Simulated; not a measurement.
**Single-point calculation of C₃H₁₁AlS**

The run: single-point calculation of C₃H₁₁AlS, SMILES [CH3][Al-]([CH3])([CH3])[SH2+]. Method and program: RKS PBE1PBE-d4/def2-SVP.

The geometry comes from this level: PBE0-D4/def2-TZVP.

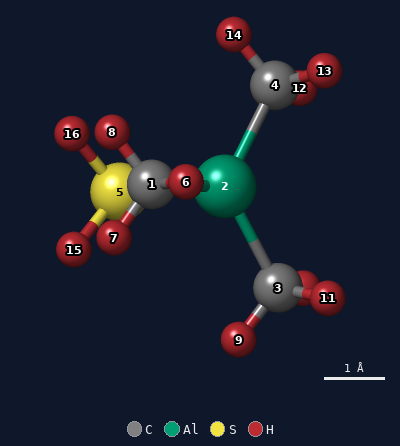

Figure 1. The structure as given in the input (ball-and-stick view, seen at a tilt; atoms are numbered from 1 in the order of the input). Sticks mark near contacts.

**Input file**
```yaml
crystal:
  periodic: [false, false, false]
  atoms:
    - {symbol: C, position_ang: [-0.487703, 1.300617, -1.334698]}
    - {symbol: Al, position_ang: [0.213215, -0.128167, -0.166682]}
    - {symbol: C, position_ang: [1.927080, 0.181903, 0.758413]}
    - {symbol: C, position_ang: [-0.358473, -1.982629, -0.517960]}
    - {symbol: S, position_ang: [-1.308709, 0.258982, 1.901809]}
    - {symbol: H, position_ang: [0.044146, 1.301270, -2.293624]}
    - {symbol: H, position_ang: [-0.357560, 2.301615, -0.909604]}
    - {symbol: H, position_ang: [-1.549687, 1.175372, -1.571713]}
    - {symbol: H, position_ang: [2.021135, 1.197526, 1.157295]}
    - {symbol: H, position_ang: [2.096866, -0.516698, 1.583971]}
    - {symbol: H, position_ang: [2.761383, 0.047224, 0.059791]}
    - {symbol: H, position_ang: [-0.166603, -2.653510, 0.325583]}
    - {symbol: H, position_ang: [0.194342, -2.390957, -1.372337]}
    - {symbol: H, position_ang: [-1.420690, -2.063019, -0.772180]}
    - {symbol: H, position_ang: [-1.161540, 1.593158, 1.962818]}
    - {symbol: H, position_ang: [-2.470400, 0.354716, 1.233419]}
basis:
  gaussian: {orbitals: def2-SVP}
hamiltonian: {xc: {name: PBE1PBE}, dispersion: d4}
output: {forces: true}
```

Run as:
```bash
dft run in.yaml --threads 4 --pin off --events-out ev --progress --plain --max-ram 11315MiB
```

**Output**
```
Error: YAML parse error: error: line 22 column 19: hamiltonian.xc: no functional is named "PBE1PBE"; the names, which are not case-sensitive, are SVWN5, SPW92, PBE, PBE0, PBEsol, revPBE, revPBE0, RPBE, rPW86-PBE, HSE06, wPBEh, LC-wPBE, HISS, HF, BLYP, B3LYP, B3LYP5, BHLYP, CAM-B3LYP, r2SCAN, r2SCANh, r2SCAN0, r2SCAN50, B97, wB97, wB97X, wB97X-V, B97M-V, wB97M-V, B2PLYP, B2GP-PLYP, PBE0-DH, PBE-QIDH
  --> <input>:22:19
   |
20 | basis:
21 |   gaussian: {orbitals: def2-SVP}
22 | hamiltonian: {xc: {name: PBE1PBE}, dispersion: d4}
   |                   ^ hamiltonian.xc: no functional is named "PBE1PBE"; the names, which are not case-sensitive, are SVWN5, SPW92, PBE, PBE0, PBEsol, revPBE, revPBE0, RPBE, rPW86-PBE, HSE06, wPBEh, LC-wPBE, HISS, HF, BLYP, B3LYP, B3LYP5, BHLYP, CAM-B3LYP, r2SCAN, r2SCANh, r2SCAN0, r2SCAN50, B97, wB97, wB97X, wB97X-V, B97M-V, wB97M-V, B2PLYP, B2GP-PLYP, PBE0-DH, PBE-QIDH
23 | output: {forces: true}
   |
```

**What the run reported**

```csv
quantity,value
outcome,refused by the program
hardware,"4 threads of Arm Neoverse V2, 23 GiB of memory available, shared host"
```

A setting was made wrong on purpose: method. The program refused the input: “YAML parse error: error: line 22 column 19: hamiltonian.xc: no functional is named "PBE1PBE" …”

The run behind this (16 atoms in its input) lasted 0.05 s of wall time on 4 threads of Arm Neoverse V2. The machine was shared with other jobs. The program was a development build.
